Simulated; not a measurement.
# C2BrFO: ladder of methods at one geometry, by script

Aim: a ladder of methods at one geometry, for C2BrFO, run from a script.

Computed with an electronic-structure code, driven from Python. The levels of theory stand in the script.

## (1) The structure

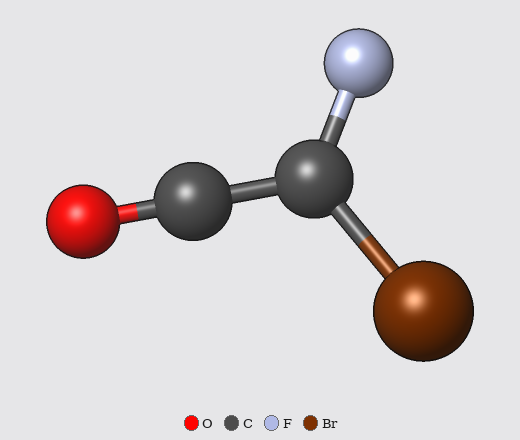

The structure that the script starts from, seen from a chosen angle (oxygen red, carbon dark grey, fluorine light blue, bromine brown).

The script reads c2brfo.xyz:

```xyz
5

O     1.93810   -0.29210   -0.54310
C     0.82730   -0.06950   -0.22300
C    -0.39580    0.17700    0.12980
F    -0.79680    1.42800    0.43380
Br   -1.57290   -1.24340    0.20240
```

## (2) The script

run_methods.py

```python
"""C2BrFO at several levels of theory."""

from pathlib import Path

import dft
import numpy as np

BASIS = "def2-SVP"

mol = dft.Crystal.molecule_from_extxyz("c2brfo.xyz")

setup = mol.calculation().basis(gaussian=BASIS)

print("functional    E (Ha)        dipole (D)   HOMO (eV)  LUMO (eV)")
for name in ["hse06", "blyp", "r2scan", "lda", "lc_wpbe"]:
    report = setup.functional(name).forces().orbitals().run(runs_dir="runs").report
    lines = Path(report["orbitals_path"]).read_text().splitlines()
    field_of = lambda key: [line.split("=")[1].strip() for line in lines if line.startswith(key)]
    orbitals = [(27.211386 * float(e), s, float(n)) for e, s, n in zip(field_of("Ene="), field_of("Spin="), field_of("Occup="))]
    homo = max(e for e, _, n in orbitals if n > 0.5)
    lumo = min(e for e, _, n in orbitals if n < 0.5)
    dipole = 4.803205 * np.linalg.norm(report["charge_distribution"]["dipole_moment_e_ang"])
    print(f"{name:10s} {report['free_energy_ev'] / 27.211386246:14.6f} {dipole:9.3f} {homo:11.3f} {lumo:10.3f}")
```

## (3) What the engine is handed

The engine receives this input (first run):

```yaml
crystal:
  periodic: [false, false, false]
  atoms:
    - { symbol: O, position_ang: [1.9381, -0.2921, -0.5431] }
    - { symbol: C, position_ang: [0.8273, -0.0695, -0.223] }
    - { symbol: C, position_ang: [-0.3958, 0.177, 0.1298] }
    - { symbol: F, position_ang: [-0.7968, 1.428, 0.4338] }
    - { symbol: Br, position_ang: [-1.5729, -1.2434, 0.2024] }
basis:
  gaussian:
    orbitals: def2-SVP
hamiltonian:
  xc: hse06
output:
  orbitals: {}
  forces: true
```

## (4) Launch

The run is started by

```sh
$ python run_methods.py
```

Log:

```text
functional    E (Ha)        dipole (D)   HOMO (eV)  LUMO (eV)
hse06        -2824.284563     0.803      -6.475     -2.926
blyp         -2824.845588     0.794      -5.261     -3.256
r2scan       -2824.720219     0.776      -5.833     -3.454
lda          -2819.448502     0.828      -5.627     -3.773
lc_wpbe      -2824.333497     0.654      -9.481     -0.079
```

Wall time 12 s (1 thread of Arm Neoverse V2, shared host); peak memory 0.25 GiB.

## (5) What changed from run to run

The engine's inputs for some of the other runs:

Run 2, against run 1:

```diff
@@ -13 +13 @@
-  xc: hse06
+  xc: blyp
```

Run 4, against run 1:

```diff
@@ -13 +13 @@
-  xc: hse06
+  xc: lda
```

Run 5, against run 1:

```diff
@@ -13 +13 @@
-  xc: hse06
+  xc: lc_wpbe
```

Lines on the test bed's own set-up are left out of the output.

## (6) Run by run

The 5 runs, in the order started:

```
run  functional  energy (eV)  SCF cycles  CPU time (s)
  1       hse06  -76852.6981          18           2.8
  2        blyp  -76867.9644          17           1.6
  3      r2scan  -76864.5529          18           3.9
  4         lda  -76721.1022          17             1
  5     lc_wpbe  -76854.0297          17           2.3
```

Totals under unlike functionals or potentials can't be compared directly.

The fields below are those of run 1.

## (7) Pictures from the orbitals

Orbitals, density, ELF and potential are computed afterwards from the orbital file.

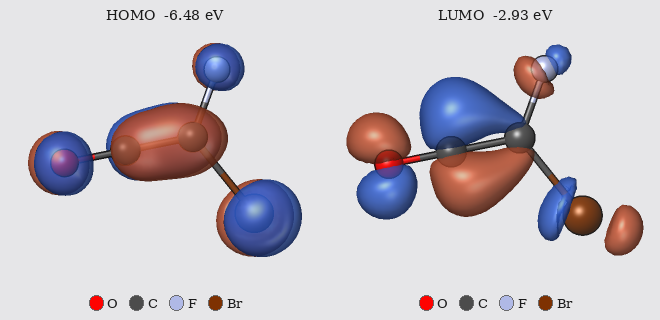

Frontier orbitals at HSE06/def2-SVP; each surface holds 70 % of the orbital's density, blue and red mark the sign.

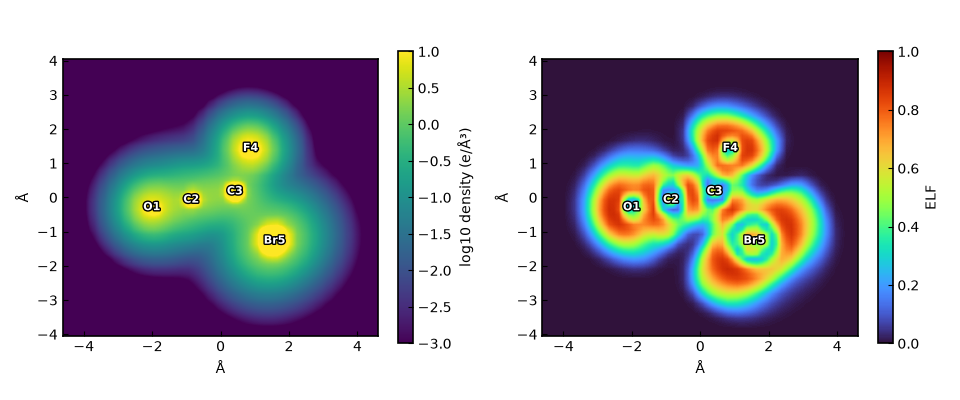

Density (left) and ELF (right) in a plane through or near 5 of the atoms.

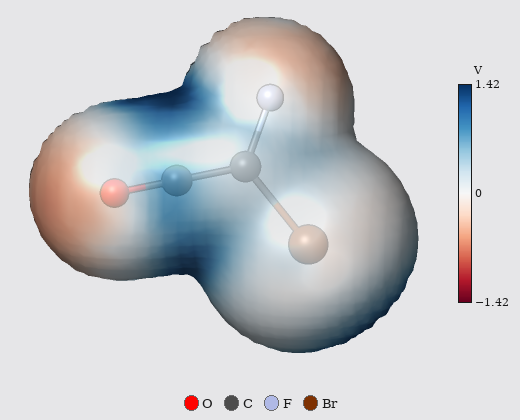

Electrostatic potential on the surface of density 0.002 e/bohr³; red is low, blue high. It runs from -0.60 V near O1 to 1.42 V near C2.

## (8) Results

| quantity | value |
| --- | --- |
| runs compared | 5 |
| HOMO-LUMO gap of the mean field (HSE06/def2-SVP) | 3.55 eV |

All 5 runs converged, in 17 to 18 cycles. Notes:
- The geometry is a force-field or estimated start, not a minimum of this method, and the basis set is short of its limit. A lower total doesn't mark the better method: functionals have no common bound, and MP2 and coupled cluster aren't variational.
- Levels such as HOMO and LUMO are orbital energies: with these approximate functionals they aren't the ionisation energy and electron affinity, and their gap isn't the fundamental gap.
- hse06 follows the composition of plane-wave codes, whose totals differ by tens of mHa, up to about 0.1 Ha, from the form usual in Gaussian-basis programs (wpbeh).
